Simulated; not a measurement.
# What MgAs2 (built on the sites of a database entry of SrN2) distorts into, part 2 of 4

Which phase does MgAs2 (built on the sites of a database entry of SrN2) fall into along its unstable mode, and how much energy does it gain?

DFT PBE+D3(BJ), scalar-relativistic, plane waves, PAW.

So far, highest frequency on the path or at a solved wavevector (cm⁻¹): step 2 (response at finite wavevector) 252. Also lowest frequency on the path (cm⁻¹): step 2 -66.3.

The structure was built from a prototype and need not be the compound's stable phase.

## Step 3: The mode frozen in, largest atomic shift 0 Å

The mode followed lies at q = (0, -0.5, 0.25) with frequency 41.2i cm⁻¹, one of the unstable modes though not the softest. At small amplitude the distorted cell has space group no. 11 by a symmetry search on the positions. The undistorted cell that holds it gives the zero of energy on the same k mesh.

System of this step: MgAs2 (built on the sites of a database entry of SrN2). The structure is tetragonal, space group I4/mmm (No. 139). Conventional cell: a = 3.625 Å, b = 3.625 Å, c = 8.603 Å, α = 90.00°, β = 90.00°, γ = 90.00°. Nearest to Mg lie 10 As at 2.85 to 3.04 Å. Nearest to As lie 1 As at 2.51 Å and 5 Mg at 2.85 to 3.04 Å. Farther neighbours are not listed.

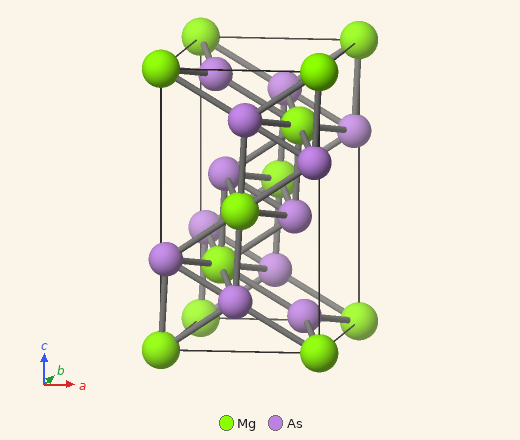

The cell of this step (magnesium green, arsenic purple). Some periodic images of atoms are drawn too.

File input.yaml:

```yaml
crystal:
  lattice:
    - [-1.8124776068, 1.8124776068, 4.3016932917]
    - [3.6249552135, 3.6249552135, 0.0]
    - [-5.4374328203, 5.4374328203, -4.3016932917]
  atoms:
    - { symbol: Mg, position: [0.25, 0.5, 0.25] }
    - { symbol: Mg, position: [0.75, 0.5, 0.75] }
    - { symbol: Mg, position: [0.5, 0.0, 0.5] }
    - { symbol: Mg, position: [0.0, 0.0, 0.0] }
    - { symbol: As, position: [0.5308511199, 0.0, 0.8230496267] }
    - { symbol: As, position: [0.0308511199, 0.0, 0.3230496267] }
    - { symbol: As, position: [0.7808511199, 0.5, 0.0730496267] }
    - { symbol: As, position: [0.2808511199, 0.5, 0.5730496267] }
    - { symbol: As, position: [0.9691488801, 0.0, 0.6769503733] }
    - { symbol: As, position: [0.4691488801, 0.0, 0.1769503733] }
    - { symbol: As, position: [0.2191488801, 0.5, 0.9269503733] }
    - { symbol: As, position: [0.7191488801, 0.5, 0.4269503733] }
kpoints:
  mp_grid: { grid: [8, 8, 4] }
hamiltonian:
  xc: pbe
  dispersion: d3bj
scf:
  occupations: { method: methfessel_paxton, width: 0.2 }
output:
  forces: true
  stress: true
  eigenvalues: true
```

On the command line:

```sh
$ dft run input.yaml --threads 8 --pin off --max-ram 14336MiB --backend cpu --events-out ev --progress --plain --runs-dir out
```

Numbers of over 12 decimals in the logs are rounded to 6 here.

What it wrote:

```text
[...]
Crystal: 12 atoms, lattice volume = 226.102 Å³
Basis set: ecut = 420 eV, 4387 PW (Γ), exchange–correlation on 72×72×120 points (8 copies of the dense FFT grid, shifted against one another)
Bands: 96, of which v1, the nominal top of the filled ones, is band 80 counted from 1 (79 counted from 0)
Symmetry: 16 space group operations
[...]
k-points: 90 of 256
[...]
k-point 0: bands = [... 76 lower, 10.0792, 10.4317, 10.4317, 10.4873, 10.4880, 10.9928, 10.9928, 11.1306, ... 12 higher]
  k-point 1: bands = [... 76 lower, 9.5862, 10.3578, 10.4069, 10.5398, 10.5827, 10.5980, 10.6547, 11.1217, ... 12 higher]
  k-point 2: bands = [... 76 lower, 9.5414, 9.5414, 10.3190, 10.3190, 10.4766, 10.4766, 10.8408, 10.8408, ... 12 higher]
  k-point 89: bands = [... 76 lower, 10.3086, 10.3086, 11.1215, 11.1215, 12.1089, 12.1089, 12.2503, 12.2503, ... 12 higher]
[key lines of the parts left out:]
SCF converged after 8 iterations
Free energy (F): -46549.711567 eV
Fermi energy:    10.609169 eV
P = ⅓ Tr σ = -0.0029 GPa (-0.029 kbar)
```

The job ended after 7.3 s (8 threads of AMD EPYC 9R14 (Zen 4), shared host; peak memory 2 GiB; 56 s of CPU time).

Numbers from this step:

```
pressure                         : -0.002900 GPa
energy from the undistorted cell : 0 meV/atom
```

The run ends at a pressure of 0.00 GPa, with forces up to 0.029 eV/Å.

## Step 4: The mode frozen in, largest atomic shift 0.14 Å

The atoms are moved along the unstable eigenvector, the largest shift by 0.14 Å, with the cell fixed.

File input.yaml:

```yaml
crystal:
  lattice:
    - [-1.8124776068, 1.8124776068, 4.3016932917]
    - [3.6249552135, 3.6249552135, 0.0]
    - [-5.4374328203, 5.4374328203, -4.3016932917]
  atoms:
    - { symbol: Mg, position: [0.2606040865, 0.5, 0.2475099615] }
    - { symbol: Mg, position: [0.7393959135, 0.5, 0.7524900385] }
    - { symbol: Mg, position: [0.4893959135, 0.0, 0.5024900385] }
    - { symbol: Mg, position: [0.0106040865, 0.0, -0.0024900385] }
    - { symbol: As, position: [0.5582438858, 0.0, 0.8258320034] }
    - { symbol: As, position: [0.0034583539, 0.0, 0.32026725] }
    - { symbol: As, position: [0.773605779, 0.5, 0.0792244327] }
    - { symbol: As, position: [0.2880964607, 0.5, 0.5668748207] }
    - { symbol: As, position: [0.976394221, 0.0, 0.6707755673] }
    - { symbol: As, position: [0.4619035393, 0.0, 0.1831251793] }
    - { symbol: As, position: [0.1917561142, 0.5, 0.9241679966] }
    - { symbol: As, position: [0.7465416461, 0.5, 0.42973275] }
kpoints:
  mp_grid: { grid: [8, 8, 4] }
hamiltonian:
  xc: pbe
  dispersion: d3bj
scf:
  occupations: { method: methfessel_paxton, width: 0.2 }
output:
  forces: true
  stress: true
  eigenvalues: true
  write_density: true
  write_potential: true
  elf: true
  volumetric_format: npy
```

What it wrote:

```text
[...]
Crystal: 12 atoms, lattice volume = 226.102 Å³
Basis set: ecut = 420 eV, 4387 PW (Γ), exchange–correlation on 72×72×120 points (8 copies of the dense FFT grid, shifted against one another)
Bands: 96, of which v1, the nominal top of the filled ones, is band 80 counted from 1 (79 counted from 0)
Symmetry: 4 space group operations
[...]
k-points: 90 of 256
[...]
k-point 0: bands = [... 76 lower, 10.0485, 10.2353, 10.4372, 10.6163, 10.7014, 10.9440, 11.0097, 11.2276, ... 12 higher]
  k-point 1: bands = [... 76 lower, 9.5205, 10.1905, 10.2665, 10.5567, 10.5895, 10.7899, 10.7964, 11.2063, ... 12 higher]
  k-point 2: bands = [... 76 lower, 9.4182, 9.6434, 10.1402, 10.1783, 10.5463, 10.6734, 10.8105, 11.0657, ... 12 higher]
  k-point 89: bands = [... 76 lower, 10.3203, 10.3203, 11.1427, 11.1427, 12.0849, 12.0849, 12.2694, 12.2694, ... 12 higher]
[key lines of the parts left out:]
SCF converged after 8 iterations
Free energy (F): -46549.721419 eV
Fermi energy:    10.632906 eV
P = ⅓ Tr σ = 0.2758 GPa (2.758 kbar)
```

Elapsed: 11 s, on 8 threads; peak memory 2 GiB; 84 s of CPU time.

This step gave:

```
pressure                         : 0.2758 GPa
energy from the undistorted cell : -0.919 meV/atom
```

The energy, extrapolated to zero smearing, is -0.92 meV/atom against the undistorted cell.

The run ends at a pressure of 0.28 GPa, with forces up to 0.13 eV/Å.

## Step 5: Energy along the mode, all amplitudes (two of the runs are shown above)

An imaginary frequency means negative curvature, so the energy should fall and then rise again as anharmonic terms take over.

This step gave:

* depth at the lowest point sampled: 0.919 meV/atom
* largest atomic shift at that point: 0.14 Å

Energy from the parent against largest atomic shift:

```
largest atomic shift (Å)  energy from the parent (meV/atom)
                   0.000                                  0
                   0.040                             -0.105
                   0.080                             -0.396
                   0.140                             -0.919
                   0.220                             -0.775
                   0.320                               2.67
                   0.450                               18.5
```

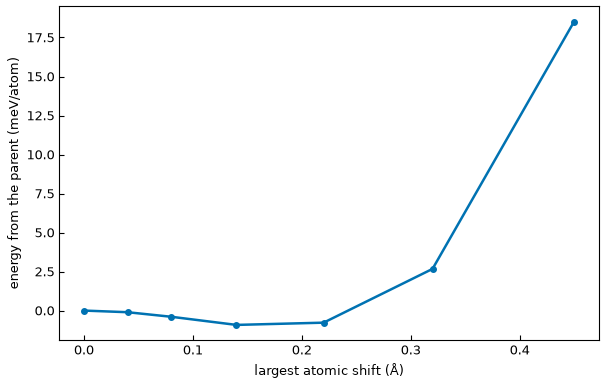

Energy from the parent against largest atomic shift.

Displacement at unit largest shift by atom:

```
atom  x (Å)  y (Å)  z (Å)  size
 Mg1  -0.04   0.04   0.40  0.41
 Mg2   0.04  -0.04  -0.40  0.41
 Mg3   0.04  -0.04  -0.40  0.41
 Mg4  -0.04   0.04   0.40  0.41
 As5  -0.46   0.46   0.76  1.00
 As6   0.46  -0.46  -0.76  1.00
 As7  -0.15   0.15  -0.41  0.46
 As8   0.15  -0.15   0.41  0.46
 As9   0.15  -0.15   0.41  0.46
As10  -0.15   0.15  -0.41  0.46
As11   0.46  -0.46  -0.76  1.00
As12  -0.46   0.46   0.76  1.00
```

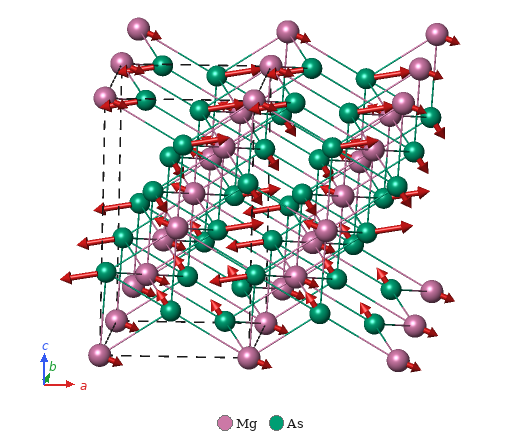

Displacement at unit largest shift as arrows, the longest 1.00 Å. 2×2×1 cells are drawn. Some periodic images of atoms are drawn too.

The lowest of the steps tried is at 0.14 Å, 0.919 meV/atom below the parent; the bottom of the well need not coincide with a step.

(Continued in part 3 of 4.)

[Logs are printed without paths, hosts, clocks, repeated set-up lines and the standing remarks that a program may print on its own settings, such as how far it seeks lower states.]

[Hosts, paths, dates, database ids (printed as entryN), source tags and the programs' standing remarks are cut or masked in the printed files.]
